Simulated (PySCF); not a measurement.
GeBPH6: property calculation

GeBPH6, SMILES B[PH][GeH3], computed with PBE/cc-pVTZ, RKS (PySCF 2.14.0).

The geometry comes from this level: GFN2-xTB.

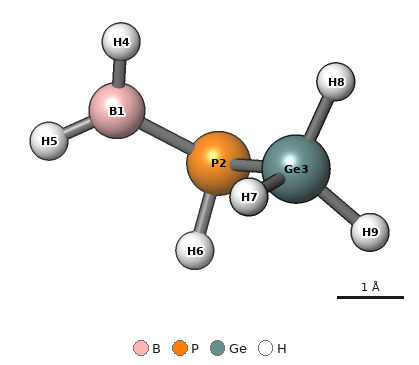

*The structure (ball-and-stick view, seen at a tilt; atoms are numbered from 1 in the order of the input). Sticks mark near contacts.*

Bond lengths as drawn: B–H 1.17 Å, B–P 1.84 Å, Ge–H 1.50 to 1.51 Å, Ge–P 2.28 Å and H–P 1.39 Å.

### Input (input.py)
```python
# B[PH][GeH3]
import numpy
from pyscf import gto, scf, dft, lo

system = gto.M(
    atom='''
B     -0.727530     0.890860    -1.379930
P     -0.581590     0.993970     0.453840
Ge     0.437060    -0.990210     0.931170
H     -1.309120    -0.010230    -1.849540
H     -0.350950     1.761820    -2.061480
H      0.528640     1.806790     0.612800
H      1.581490    -1.428460     0.055370
H     -0.563380    -2.106370     0.910060
H      0.985390    -0.918160     2.327700
''',
    verbose=3,
    charge=0,
    spin=0,
    basis='cc-pvtz',
    max_memory=1860,
)

calc0 = dft.RKS(system)
calc0.xc = 'pbe'
calc0.grids.level = 7
calc0.conv_tol = 1e-10
calc0.kernel()
if not calc0.converged:
    calc0 = calc0.newton().run(calc0.mo_coeff, calc0.mo_occ)

e_final = calc0.e_tot
print('E(%s) = %.9f' % ('PBE', e_final))
dip = calc0.dip_moment()
pop, q = calc0.mulliken_pop()
quad = calc0.quad_moment()
occ = calc0.mo_coeff[:, calc0.mo_occ > 0]
iaos = lo.vec_lowdin(lo.iao.iao(system, occ), calc0.get_ovlp())
c = iaos.T @ calc0.get_ovlp() @ occ
pop_iao, q_iao = scf.hf.mulliken_pop(lo.iao.reference_mol(system), (c * calc0.mo_occ[calc0.mo_occ > 0]) @ c.T, numpy.eye(c.shape[0]), verbose=0)
print('IAO charges', numpy.round(q_iao, 4))
```

Run on 1 thread of Arm Neoverse V1, 24 GiB of memory available, shared host.

Run as:
```bash
OMP_NUM_THREADS=1 python input.py
```

### The program's output
```
converged SCF energy = -2446.31244862185
E(PBE) = -2446.312448622
Dipole moment(X, Y, Z, Debye):  0.61371, -0.11261,  0.34104
 ** Mulliken pop  **
pop of  0 B 1s            1.97632
pop of  0 B 2s            0.73924
pop of  0 B 3s            0.16380
pop of  0 B 4s            0.25230
pop of  0 B 2px           0.11512
pop of  0 B 2py           0.25667
pop of  0 B 2pz           0.28166
pop of  0 B 3px           0.21042
pop of  0 B 3py           0.42876
pop of  0 B 3pz           0.42411
pop of  0 B 4px           0.08106
pop of  0 B 4py           0.10195
pop of  0 B 4pz           0.06788
pop of  0 B 3dxy          0.00346
pop of  0 B 3dyz          0.00758
pop of  0 B 3dz^2         0.00569
pop of  0 B 3dxz          0.00371
pop of  0 B 3dx2-y2       0.00136
pop of  0 B 4dxy          0.00477
pop of  0 B 4dyz          0.01367
pop of  0 B 4dz^2         0.01059
pop of  0 B 4dxz          0.01464
pop of  0 B 4dx2-y2       0.00180
pop of  0 B 4f-3          0.00006
pop of  0 B 4f-2          0.00093
pop of  0 B 4f-1          0.00159
pop of  0 B 4f+0          0.00142
pop of  0 B 4f+1          0.00140
pop of  0 B 4f+2          0.00044
pop of  0 B 4f+3          0.00069
pop of  1 P 1s            2.00277
pop of  1 P 2s            1.84154
pop of  1 P 3s            1.04269
pop of  1 P 4s            0.22017
pop of  1 P 5s            0.50561
pop of  1 P 2px           1.91703
pop of  1 P 2py           1.91579
pop of  1 P 2pz           1.92021
pop of  1 P 3px           0.66957
pop of  1 P 3py           0.59797
pop of  1 P 3pz           0.70407
pop of  1 P 4px           0.21465
pop of  1 P 4py           0.19780
pop of  1 P 4pz           0.22666
pop of  1 P 5px           0.37145
pop of  1 P 5py           0.24828
pop of  1 P 5pz           0.29067
pop of  1 P 3dxy          0.02802
pop of  1 P 3dyz          0.02142
pop of  1 P 3dz^2         0.02018
pop of  1 P 3dxz          0.00998
pop of  1 P 3dx2-y2       0.00982
pop of  1 P 4dxy          0.01740
pop of  1 P 4dyz          0.00560
pop of  1 P 4dz^2         0.01786
pop of  1 P 4dxz          0.00252
pop of  1 P 4dx2-y2       0.00401
pop of  1 P 4f-3          0.00210
pop of  1 P 4f-2          0.00067
pop of  1 P 4f-1          0.00274
pop of  1 P 4f+0          0.00131
pop of  1 P 4f+1          0.00129
pop of  1 P 4f+2          0.00029
pop of  1 P 4f+3          0.00078
pop of  2 Ge 1s           1.99994
pop of  2 Ge 2s           2.01232
pop of  2 Ge 3s           1.96218
pop of  2 Ge 4s           0.71954
pop of  2 Ge 5s           0.44963
pop of  2 Ge 6s           0.17282
pop of  2 Ge 2px          2.00033
pop of  2 Ge 2py          2.00040
pop of  2 Ge 2pz          2.00032
pop of  2 Ge 3px          1.94009
pop of  2 Ge 3py          1.94074
pop of  2 Ge 3pz          1.93968
pop of  2 Ge 4px          0.52563
pop of  2 Ge 4py          0.49646
pop of  2 Ge 4pz          0.52780
pop of  2 Ge 5px          0.18305
pop of  2 Ge 5py          0.17293
pop of  2 Ge 5pz          0.18294
pop of  2 Ge 6px          0.13646
pop of  2 Ge 6py          0.11713
pop of  2 Ge 6pz          0.14504
pop of  2 Ge 3dxy         1.90631
pop of  2 Ge 3dyz         1.90560
pop of  2 Ge 3dz^2        1.90590
pop of  2 Ge 3dxz         1.90605
pop of  2 Ge 3dx2-y2      1.90516
pop of  2 Ge 4dxy         0.10632
pop of  2 Ge 4dyz         0.09553
pop of  2 Ge 4dz^2        0.10185
pop of  2 Ge 4dxz         0.10145
pop of  2 Ge 4dx2-y2      0.09657
pop of  2 Ge 5dxy         0.03151
pop of  2 Ge 5dyz         0.01474
pop of  2 Ge 5dz^2        0.02110
pop of  2 Ge 5dxz         0.01868
pop of  2 Ge 5dx2-y2      0.01403
pop of  2 Ge 4f-3         0.00288
pop of  2 Ge 4f-2         0.00193
pop of  2 Ge 4f-1         0.00308
pop of  2 Ge 4f+0         0.00205
pop of  2 Ge 4f+1         0.00257
pop of  2 Ge 4f+2         0.00267
pop of  2 Ge 4f+3         0.00299
pop of  3 H 1s            0.27032
pop of  3 H 2s            0.47268
pop of  3 H 3s            0.19667
pop of  3 H 2px           0.00087
pop of  3 H 2py           0.00190
pop of  3 H 2pz           0.00116
pop of  3 H 3px           0.00141
pop of  3 H 3py           0.00174
pop of  3 H 3pz           0.00578
pop of  3 H 3dxy         -0.00006
pop of  3 H 3dyz          0.00019
pop of  3 H 3dz^2         0.00033
pop of  3 H 3dxz          0.00013
pop of  3 H 3dx2-y2       0.00009
pop of  4 H 1s            0.27036
pop of  4 H 2s            0.47079
pop of  4 H 3s            0.19783
pop of  4 H 2px           0.00053
pop of  4 H 2py           0.00182
pop of  4 H 2pz           0.00159
pop of  4 H 3px           0.00254
pop of  4 H 3py           0.00252
pop of  4 H 3pz           0.00351
pop of  4 H 3dxy          0.00011
pop of  4 H 3dyz         -0.00005
pop of  4 H 3dz^2         0.00053
pop of  4 H 3dxz          0.00004
pop of  4 H 3dx2-y2       0.00002
pop of  5 H 1s            0.25272
pop of  5 H 2s            0.49579
pop of  5 H 3s            0.17205
pop of  5 H 2px           0.00262
pop of  5 H 2py           0.00167
pop of  5 H 2pz           0.00079
pop of  5 H 3px           0.01014
pop of  5 H 3py           0.00987
pop of  5 H 3pz           0.01011
pop of  5 H 3dxy          0.00033
pop of  5 H 3dyz          0.00023
pop of  5 H 3dz^2         0.00016
pop of  5 H 3dxz          0.00035
pop of  5 H 3dx2-y2       0.00046
pop of  6 H 1s            0.24319
pop of  6 H 2s            0.53336
pop of  6 H 3s            0.25127
pop of  6 H 2px           0.00153
pop of  6 H 2py           0.00044
pop of  6 H 2pz           0.00098
pop of  6 H 3px           0.00719
pop of  6 H 3py           0.00440
pop of  6 H 3pz           0.00608
pop of  6 H 3dxy          0.00032
pop of  6 H 3dyz          0.00019
pop of  6 H 3dz^2         0.00029
pop of  6 H 3dxz          0.00062
pop of  6 H 3dx2-y2       0.00034
pop of  7 H 1s            0.24398
pop of  7 H 2s            0.53604
pop of  7 H 3s            0.24980
pop of  7 H 2px           0.00124
pop of  7 H 2py           0.00153
pop of  7 H 2pz           0.00025
pop of  7 H 3px           0.00647
pop of  7 H 3py           0.00715
pop of  7 H 3pz           0.00441
pop of  7 H 3dxy          0.00073
pop of  7 H 3dyz          0.00022
pop of  7 H 3dz^2         0.00025
pop of  7 H 3dxz          0.00022
pop of  7 H 3dx2-y2       0.00040
pop of  8 H 1s            0.24379
pop of  8 H 2s            0.53455
pop of  8 H 3s            0.25306
pop of  8 H 2px           0.00055
pop of  8 H 2py           0.00026
pop of  8 H 2pz           0.00219
pop of  8 H 3px           0.00500
pop of  8 H 3py           0.00393
pop of  8 H 3pz           0.00893
pop of  8 H 3dxy          0.00008
pop of  8 H 3dyz          0.00034
pop of  8 H 3dz^2         0.00077
pop of  8 H 3dxz          0.00057
pop of  8 H 3dx2-y2       0.00005
 ** Mulliken atomic charges  **
charge of    0B =     -0.17312
charge of    1P =     -0.03290
charge of    2Ge =      0.22559
charge of    3H =      0.04680
charge of    4H =      0.04787
charge of    5H =      0.04272
charge of    6H =     -0.05022
charge of    7H =     -0.05269
charge of    8H =     -0.05405
Traceless quadrupole moment (Debye*A):

IAO charges [-0.2491  0.0691  0.2932  0.0354  0.0395  0.0064 -0.0722 -0.0611 -0.0612]
```

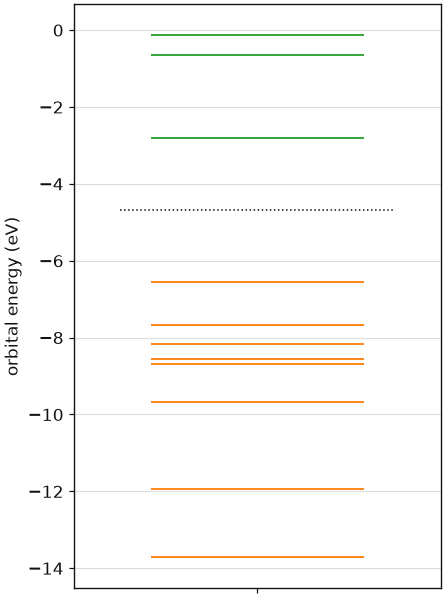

*Orbital energies near the frontier; the dotted line parts filled from empty levels, and levels within 0.02 eV of each other stand side by side.*

Highest filled −6.56 eV, lowest empty −2.80 eV, 3.76 eV apart.

### Key numbers

| quantity | value |
| --- | --- |
| outcome | converged |
| total energy | −2446.312449 hartree |
| basis functions | 191 |
| HOMO | −6.56 eV |
| LUMO | −2.80 eV |
| dipole moment | 0.71 D |
| wall time | 2.1 min |
| peak memory | 1.7 GiB |
